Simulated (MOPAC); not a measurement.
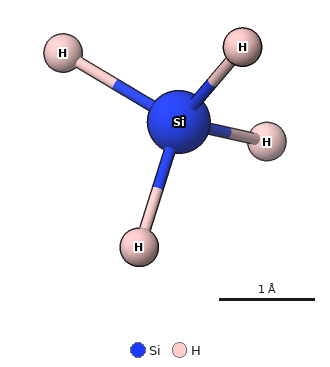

*The input geometry (ball-and-stick view, seen at a tilt).*

Bond lengths as drawn: H–Si 1.47 to 1.50 Å.

## Run report: SiH₄, geometry relaxation

SiH₄, computed with PM6-D3, closed shell, dispersion D3 (MOPAC 23.2.5).

The atoms were displaced at random from an optimised geometry.

### Output
```
MOPAC v23.2.5
PM6-D3 CALCULATION RESULTS

 *  PM6-D3     - CORRECT DISPERSION USING D3 METHOD
 *  PRECISE    - TIGHTER CRITERIA TO BE USED
 *  EF         - USE EF ROUTINE FOR MINIMUM SEARCH
 *  THREADS=1  - MULTI-THREADING NOT USED
 *  CYCLES=    - DO A MAXIMUM OF 300 STEPS
 *  GNORM      - EXIT WHEN GRADIENT NORM DROPS BELOW 0.050
 *  AUX        - OUTPUT AUXILIARY INFORMATION
 *  DISP       - PRINT DISPERSION AND HYDROGEN BOND ENERGIES
 *  MULLIK     - THE MULLIKEN ANALYSIS TO BE PERFORMED
pm6-d3 cycles=300 disp gnorm=0.05 precise mullik ef aux(precision=6) threads=1

   ATOM   CHEMICAL          X               Y               Z
  NUMBER   SYMBOL      (ANGSTROMS)     (ANGSTROMS)     (ANGSTROMS)

     1      Si          0.00738600  *  -0.01460100  *   0.00352600  *
     2       H          0.96205200  *  -0.69463400  *   0.88731000  *
     3       H         -1.32596600  *   0.06059100  *   0.66784400  *
     4       H         -0.10874000  *  -0.76051600  *  -1.29248900  *
     5       H          0.48395400  *   1.37043900  *  -0.25267000  *

          CARTESIAN COORDINATES

    NO.       ATOM           X           Y           Z

     1        Si          0.0074     -0.0146      0.0035
     2         H          0.9621     -0.6946      0.8873
     3         H         -1.3260      0.0606      0.6678
     4         H         -0.1087     -0.7605     -1.2925
     5         H          0.4840      1.3704     -0.2527

           Empirical Formula: H4 Si  =     5 atoms

      MOLECULAR POINT GROUP   :   C1

      RHF CALCULATION, NO. OF DOUBLY OCCUPIED LEVELS = 4

          Geometry optimization using EF

          DIAGONAL MATRIX USED AS START HESSIAN
```

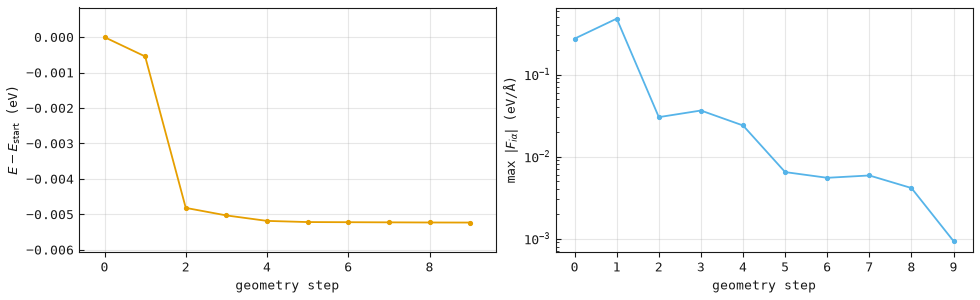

*Progress of the relaxation, step by step (steps are counted from 0).*

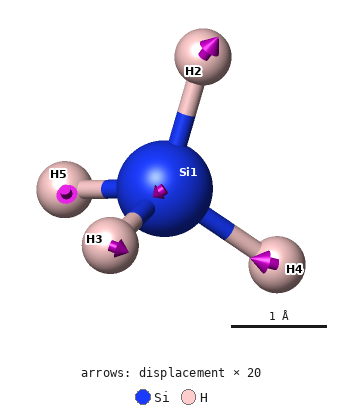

*The starting structure with the displacements as pink arrows, magnified 20 times (ball-and-stick view, seen at a tilt). The two geometries are laid on each other by the best rigid fit.*

Over 9 geometry steps the energy falls by 0.005 eV. The largest force component goes from 0.27 to 0.00093 eV/Å. The largest move after the best rigid fit is that of H4, 0.015 Å. Largest moves by element: H 0.015 Å, Si 0.008 Å. Among the contacts that change: Si1–H2 1.468 → 1.488 Å, Si1–H4 1.500 → 1.488 Å. (Atoms are counted from 1 in the order of the input.)

```
 CYCLE:     1 TIME:   0.000 TIME LEFT:  2.00D  GRAD.:    12.831 HEAT:  6.918398
 CYCLE:     2 TIME:   0.000 TIME LEFT:  2.00D  GRAD.:    13.275 HEAT:  6.905853
 CYCLE:     3 TIME:   0.000 TIME LEFT:  2.00D  GRAD.:     1.668 HEAT:  6.807307
 CYCLE:     4 TIME:   0.008 TIME LEFT:  2.00D  GRAD.:     1.427 HEAT:  6.802404
 CYCLE:     5 TIME:   0.000 TIME LEFT:  2.00D  GRAD.:     0.805 HEAT:  6.798855
 CYCLE:     6 TIME:   0.000 TIME LEFT:  2.00D  GRAD.:     0.264 HEAT:  6.798095
 CYCLE:     7 TIME:   0.000 TIME LEFT:  2.00D  GRAD.:     0.212 HEAT:  6.798006
 CYCLE:     8 TIME:   0.000 TIME LEFT:  2.00D  GRAD.:     0.217 HEAT:  6.797898
 CYCLE:     9 TIME:   0.000 TIME LEFT:  2.00D  GRAD.:     0.172 HEAT:  6.797811
 CYCLE:    10 TIME:   0.000 TIME LEFT:  2.00D  GRAD.:     0.041 HEAT:  6.797773

     GRADIENT =  0.04148 IS LESS THAN CUTOFF =  0.05000

 -------------------------------------------------------------------------------
 pm6-d3 cycles=300 disp gnorm=0.05 precise mullik ef aux(precision=6) threads=1

     GEOMETRY OPTIMISED USING EIGENVECTOR FOLLOWING (EF).
     SCF FIELD WAS ACHIEVED

                              PM6-D3 CALCULATION

          FINAL HEAT OF FORMATION =          6.79777 KCAL/MOL =      28.44188 KJ/MOL

          TOTAL ENERGY            =      -2925.08638 KCAL/MOL = ELECTRONIC ENERGY + CORE-CORE REPULSION
          ENERGY OF ATOMS         =       2932.23539 KCAL/MOL
                              SUM =          7.14901 KCAL/MOL
          DISPERSION ENERGY       =         -0.35124 KCAL/MOL
                              SUM =          6.79777 KCAL/MOL = FINAL HEAT OF FORMATION

          TOTAL ENERGY            =       -126.84375 EV
          ELECTRONIC ENERGY       =       -267.75329 EV
          CORE-CORE REPULSION     =        140.90954 EV
          COSMO AREA              =         80.22 SQUARE ANGSTROMS
          COSMO VOLUME            =         65.80 CUBIC ANGSTROMS

          GRADIENT NORM           =          0.04148          =       0.01855 PER ATOM
          IONIZATION POTENTIAL    =         11.749540 EV
          HOMO LUMO ENERGIES (EV) =        -11.750  0.853
          NO. OF FILLED LEVELS    =          4
          MOLECULAR WEIGHT        =         32.1171         POINT GROUP:  Td

          MOLECULAR DIMENSIONS (Angstroms)

            Atom       Atom       Distance
            H     5    H     3     2.42956
            H     4    H     2     2.42922
            H     2    H     3     1.71767

          SCF CALCULATIONS        =         11

          WALL-CLOCK TIME         =      0.023 SECONDS
          COMPUTATION TIME        =      0.019 SECONDS

   ATOM   CHEMICAL          X               Y               Z
  NUMBER   SYMBOL      (ANGSTROMS)     (ANGSTROMS)     (ANGSTROMS)

     1      Si          0.00536476  *  -0.01088349  *   0.00306284  *
     2       H          0.96982779  *  -0.70913581  *   0.89483536  *
     3       H         -1.32662365  *   0.04831298  *   0.66295264  *
     4       H         -0.10970410  *  -0.75338922  *  -1.28088288  *
     5       H          0.48846961  *   1.37046819  *  -0.26446521  *

                             CARTESIAN COORDINATES

   1   Si        0.005364760    -0.010883492     0.003062840
   2    H        0.969827790    -0.709135814     0.894835363
   3    H       -1.326623651     0.048312984     0.662952644
   4    H       -0.109704095    -0.753389215    -1.280882883
   5    H        0.488469610     1.370468194    -0.264465210

           Empirical Formula: H4 Si  =     5 atoms

      MOLECULAR POINT GROUP   :   Td

                  EIGENVALUES
 -19.32946 -11.75045 -11.75013 -11.74954   0.85271   0.85305   0.85327   1.55097
   1.55100   2.93055   4.51718   4.51734   4.51760

              NET ATOMIC CHARGES AND DIPOLE CONTRIBUTIONS

  ATOM NO.   TYPE          CHARGE      No. of ELECS.   s-Pop       p-Pop       d-Pop
    1         Si           0.108064        3.8919     1.23689     2.14876     0.50629
    2          H          -0.027017        1.0270     1.02702
    3          H          -0.027015        1.0270     1.02701
    4          H          -0.027016        1.0270     1.02702
    5          H          -0.027016        1.0270     1.02702
 DIPOLE           X         Y         Z       TOTAL
 POINT-CHG.    -0.000     0.000    -0.000     0.000
 HYBRID        -0.001     0.000    -0.000     0.001
 SUM           -0.001     0.000    -0.000     0.001

          ATOMIC ORBITAL ELECTRON POPULATIONS

     Atom    s        px        py        pz      x^2-y^2     xz        z^2       yz        xy
    1 Si   1.23689   0.71627   0.71624   0.71626   0.12453   0.12024   0.07955   0.11123   0.07074
    2  H   1.02702
    3  H   1.02701
    4  H   1.02702
    5  H   1.02702

           MULLIKEN POPULATION ANALYSIS

        MULLIKEN POPULATIONS AND CHARGES

      NO.  ATOM   POPULATION      CHARGE
        1   Si     3.823582      0.176418
        2    H     1.044097     -0.044097
        3    H     1.044109     -0.044109
        4    H     1.044107     -0.044107
        5    H     1.044105     -0.044105

          Chemical-Potential Equalization

          Energy                    =                  NaN   kcal/mol
          Pot(1)                    =                  NaN   eV
          Dipole correction(1)      =                  NaN   au

 *                    *
 * JOB ENDED NORMALLY *
 *                    *

 TOTAL JOB TIME:             0.02 SECONDS

 == MOPAC DONE ==
```

### Trajectory as extended XYZ (Å, eV, eV/Å), 10 frames, from step=0 to step=9
```
5
Properties=species:S:1:pos:R:3:forces:R:3 step=0 energy=0.30001
Si    0.0074   -0.0146    0.0035   -0.2701   0.1194  -0.2735
H     0.9621   -0.6946    0.8873    0.1957  -0.1733   0.1784
H    -1.3260    0.0606    0.6678    0.0449  -0.0465  -0.0394
H    -0.1087   -0.7605   -1.2925    0.0111   0.0959   0.1743
H     0.4840    1.3704   -0.2527    0.0185   0.0045  -0.0399
5
Properties=species:S:1:pos:R:3:forces:R:3 step=1 energy=0.29947
Si    0.0056   -0.0130   -0.0057   -0.0235   0.0773   0.4798
H     0.9685   -0.7046    0.9040   -0.0501   0.0209  -0.0941
H    -1.3235    0.0555    0.6743    0.0670  -0.0295  -0.0889
H    -0.1087   -0.7542   -1.2714   -0.0196  -0.1070  -0.2243
H     0.4846    1.3707   -0.2482    0.0262   0.0383  -0.0725
5
Properties=species:S:1:pos:R:3:forces:R:3 step=2 energy=0.29519
Si    0.0052   -0.0122    0.0010    0.0221   0.0027   0.0265
H     0.9690   -0.7060    0.8981   -0.0037  -0.0084  -0.0194
H    -1.3222    0.0543    0.6666   -0.0302  -0.0197  -0.0075
H    -0.1090   -0.7564   -1.2841   -0.0007   0.0200   0.0287
H     0.4852    1.3712   -0.2572    0.0125   0.0054  -0.0284
5
Properties=species:S:1:pos:R:3:forces:R:3 step=3 energy=0.29498
Si    0.0053   -0.0121    0.0020    0.0186   0.0319   0.0002
H     0.9688   -0.7071    0.8955    0.0125  -0.0158   0.0046
H    -1.3229    0.0531    0.6642   -0.0364  -0.0153   0.0059
H    -0.1089   -0.7551   -1.2820   -0.0023   0.0057   0.0058
H     0.4855    1.3715   -0.2598    0.0076  -0.0065  -0.0165
5
Properties=species:S:1:pos:R:3:forces:R:3 step=4 energy=0.29483
Si    0.0055   -0.0113    0.0029    0.0114   0.0118  -0.0090
H     0.9691   -0.7095    0.8945    0.0076  -0.0036   0.0054
H    -1.3246    0.0508    0.6628   -0.0239  -0.0070   0.0086
H    -0.1090   -0.7538   -1.2809   -0.0023   0.0003  -0.0011
H     0.4860    1.3711   -0.2634    0.0073  -0.0014  -0.0039
5
Properties=species:S:1:pos:R:3:forces:R:3 step=5 energy=0.29479
Si    0.0056   -0.0109    0.0032   -0.0014   0.0004  -0.0026
H     0.9692   -0.7106    0.8947    0.0028   0.0036   0.0013
H    -1.3259    0.0496    0.6629   -0.0059  -0.0033   0.0019
H    -0.1090   -0.7533   -1.2807   -0.0020  -0.0009  -0.0017
H     0.4864    1.3709   -0.2649    0.0065   0.0002   0.0011
5
Properties=species:S:1:pos:R:3:forces:R:3 step=6 energy=0.29479
Si    0.0056   -0.0109    0.0031   -0.0044  -0.0007  -0.0002
H     0.9692   -0.7105    0.8948    0.0018   0.0040   0.0001
H    -1.3262    0.0494    0.6631   -0.0012  -0.0028  -0.0006
H    -0.1091   -0.7533   -1.2808   -0.0017  -0.0003  -0.0006
H     0.4867    1.3709   -0.2650    0.0055  -0.0002   0.0014
5
Properties=species:S:1:pos:R:3:forces:R:3 step=7 energy=0.29479
Si    0.0056   -0.0109    0.0031   -0.0059  -0.0011   0.0019
H     0.9694   -0.7101    0.8949    0.0008   0.0034  -0.0009
H    -1.3265    0.0490    0.6633    0.0029  -0.0019  -0.0028
H    -0.1093   -0.7534   -1.2809   -0.0013   0.0004   0.0007
H     0.4872    1.3708   -0.2649    0.0035  -0.0008   0.0011
5
Properties=species:S:1:pos:R:3:forces:R:3 step=8 energy=0.29478
Si    0.0055   -0.0109    0.0030   -0.0041  -0.0009   0.0023
H     0.9696   -0.7096    0.8949    0.0001   0.0018  -0.0009
H    -1.3266    0.0486    0.6632    0.0038  -0.0007  -0.0030
H    -0.1095   -0.7534   -1.2810   -0.0008   0.0007   0.0011
H     0.4879    1.3707   -0.2647    0.0011  -0.0008   0.0006
5
Properties=species:S:1:pos:R:3:forces:R:3 step=9 energy=0.29478
Si    0.0054   -0.0109    0.0031    0.0008  -0.0003   0.0004
H     0.9698   -0.7091    0.8948   -0.0001  -0.0003   0.0001
H    -1.3266    0.0483    0.6630    0.0006   0.0004  -0.0007
H    -0.1097   -0.7534   -1.2809   -0.0004   0.0004   0.0002
H     0.4885    1.3705   -0.2645   -0.0009  -0.0002  -0.0001
```

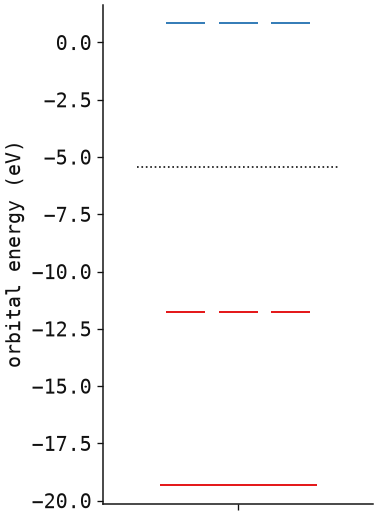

*Orbital energies near the frontier; the dotted line parts filled from empty levels, and levels within 0.02 eV of each other stand side by side.*

Highest filled −11.75 eV, lowest empty 0.85 eV, 12.60 eV apart.

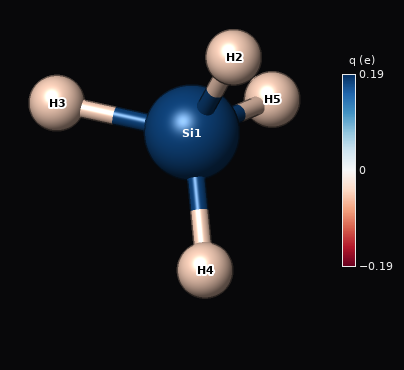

*Mulliken charges, as the colour of each atom (ball-and-stick view, seen at a tilt; atoms are numbered from 1 in the order of the input).*

By element: Si +0.18 and H −0.04 e.

The run was set up as follows.

### Input file (job.mop)
```
pm6-d3 cycles=300 disp gnorm=0.05 precise mullik ef aux(precision=6) threads=1


Si 0.007386 1 -0.014601 1 0.003526 1
H 0.962052 1 -0.694634 1 0.887310 1
H -1.325966 1 0.060591 1 0.667844 1
H -0.108740 1 -0.760516 1 -1.292489 1
H 0.483954 1 1.370439 1 -0.252670 1
```

Launched with:
```bash
mopac job.mop
```

### Key numbers

| quantity | value |
| --- | --- |
| outcome | converged |
| total energy | −4.661422 hartree |
| dispersion energy | −0.000560 hartree |
| heat of formation | 6.80 kcal/mol |
| basis functions | 13 |
| largest force | 0.001 eV/Å |
| HOMO | −11.75 eV |
| LUMO | 0.85 eV |
| dipole moment | 0.00 D |
| hardware | 1 thread of Arm Neoverse V1, 24 GiB of memory available, shared host |
| peak memory | 0.081 GiB |

### Notes

MOPAC's energies along a path are heats of formation.
